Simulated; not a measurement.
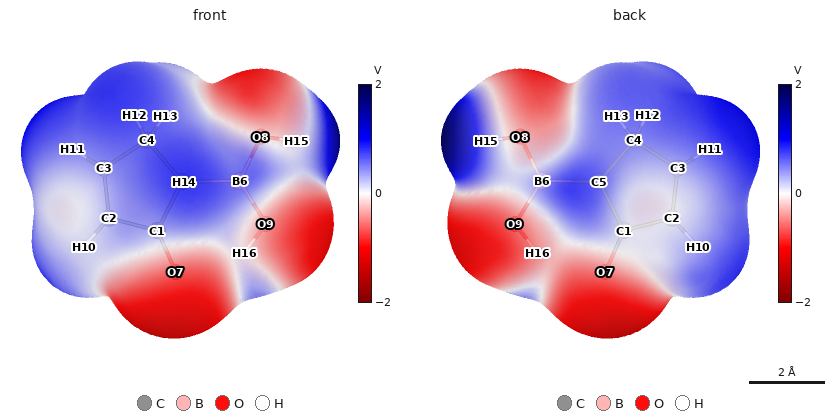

The picture shows: C5H7BO3. The electrostatic potential painted on the density surface at 0.001 e/bohr³, seen from the front and from behind; the colour scale runs from red (negative) to blue (positive).

Geometry: B3LYP-D3(BJ)/def2-SVP.

Level of theory: isolated molecule in a Gaussian basis; Kohn-Sham density functional theory, functional PBE0.

Input file:

```
crystal:
  periodic: [false, false, false]
  atoms:
    - {symbol: C, position_ang: [0.101218, -1.695984, -0.140454]}
    - {symbol: C, position_ang: [-0.051517, -2.499381, 1.089002]}
    - {symbol: C, position_ang: [0.627942, -1.917537, 2.095324]}
    - {symbol: C, position_ang: [1.341400, -0.658800, 1.677912]}
    - {symbol: C, position_ang: [1.032112, -0.530412, 0.176743]}
    - {symbol: B, position_ang: [0.424760, 0.837460, -0.381557]}
    - {symbol: O, position_ang: [-0.444615, -1.882826, -1.217885]}
    - {symbol: O, position_ang: [0.669322, 1.992484, 0.297371]}
    - {symbol: O, position_ang: [-0.313175, 0.837840, -1.516573]}
    - {symbol: H, position_ang: [-0.660314, -3.402835, 1.134751]}
    - {symbol: H, position_ang: [0.659452, -2.291344, 3.122543]}
    - {symbol: H, position_ang: [2.421289, -0.726969, 1.894424]}
    - {symbol: H, position_ang: [0.976718, 0.207151, 2.257467]}
    - {symbol: H, position_ang: [1.942658, -0.690958, -0.432132]}
    - {symbol: H, position_ang: [0.255182, 2.752070, -0.135533]}
    - {symbol: H, position_ang: [-0.470600, -0.082735, -1.815686]}
basis:
  gaussian: {orbitals: def2-SVPD}
hamiltonian: {xc: pbe0}
output: {forces: true, orbitals: {seedname: orbitals}}
```

Run with:

```sh
dft run input.yaml --threads 4 --pin off --max-ram 7830MiB --events-out events.jsonl --progress --plain --runs-dir runs
```

Which sites attract a positive test charge, and which a negative one?

Answer. A positive charge is drawn to the negative regions and a negative charge to the positive ones. The most negative region (about −1.4 V) lies over O7, the most positive (about +1.8 V) over H15. O7 is a likely acceptor of a hydrogen bond.

What dipole moment does the calculation give?

Answer. Its dipole moment is 3.21 D.

Time and hardware: the run behind this (16 atoms in its input) needed 9.3 s of wall time on 4 threads of Arm Neoverse V1. The host was shared with other jobs. The program was a development build.
